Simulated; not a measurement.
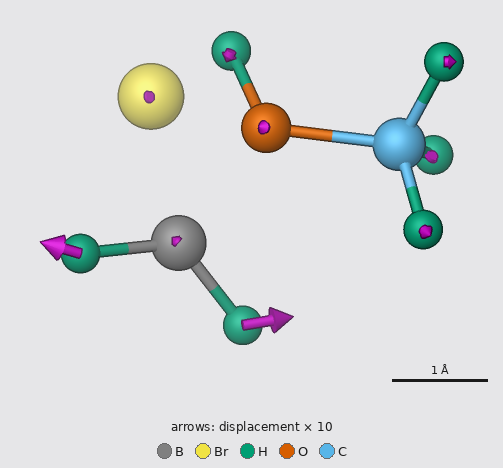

A constrained relaxation of CH6BBrO. The starting structure is drawn; purple arrows show the displacements, 10 times their true length. The two geometries are superimposed by the best rigid fit.

The picture is a ball-and-stick view, seen at a tilt.

The reaction that was planned forms B1–O6, Br2–H5 and breaks B1–Br2, H5–O6 (atoms numbered from 1 in input order).

Computed with RKS PBE0-D4/def2-SVP.

The input:
```yaml
crystal:
  periodic: [false, false, false]
  atoms:
    - {symbol: B, position_ang: [-1.140700, 0.106000, -0.779600]}
    - {symbol: Br, position_ang: [0.461900, 0.114500, -2.538900]}
    - {symbol: H, position_ang: [-1.888500, 0.962600, -1.007700]}
    - {symbol: H, position_ang: [-1.412800, -0.998900, -0.546300]}
    - {symbol: H, position_ang: [0.813400, 0.865900, -0.727700]}
    - {symbol: O, position_ang: [0.089400, 0.711600, 0.302200]}
    - {symbol: C, position_ang: [0.662200, -0.258100, 1.151100]}
    - {symbol: H, position_ang: [1.488200, 0.205600, 1.694300]}
    - {symbol: H, position_ang: [-0.100500, -0.583600, 1.858700]}
    - {symbol: H, position_ang: [1.027400, -1.125600, 0.594000]}
basis:
  gaussian: {orbitals: def2-SVP}
hamiltonian: {xc: pbe0, dispersion: d4}
relax: {f_tol: 0.08, max_steps: 120, escape_saddle: false, constraints: [{distance: [0, 5]}, {distance: [1, 4]}, {distance: [0, 1]}, {distance: [4, 5]}]}
```

### Atoms of which element are displaced furthest, and by how much?

Hydrogen: up to 0.057 Å, against 0.012 Å for oxygen.

### What happened in the run?

The optimiser took 3 steps. H4 moves most after the best rigid fit: 0.057 Å. By element the largest moves are H 0.057 Å, O 0.012 Å, Br 0.010 Å, B 0.010 Å, C 0.003 Å. Among the contacts that change: B1–H3 1.160 → 1.198 Å, O6–C7 1.410 → 1.420 Å, C7–H10 1.094 → 1.102 Å. Among the angles between lasting bonds that change: H3–B1–H4 126.2° → 129.0°.

Timing: the PBE0-D4/def2-SVP run behind this (10 atoms in its input) took 5.5 s of wall time on 4 threads (processor not recorded). The program was a development build.
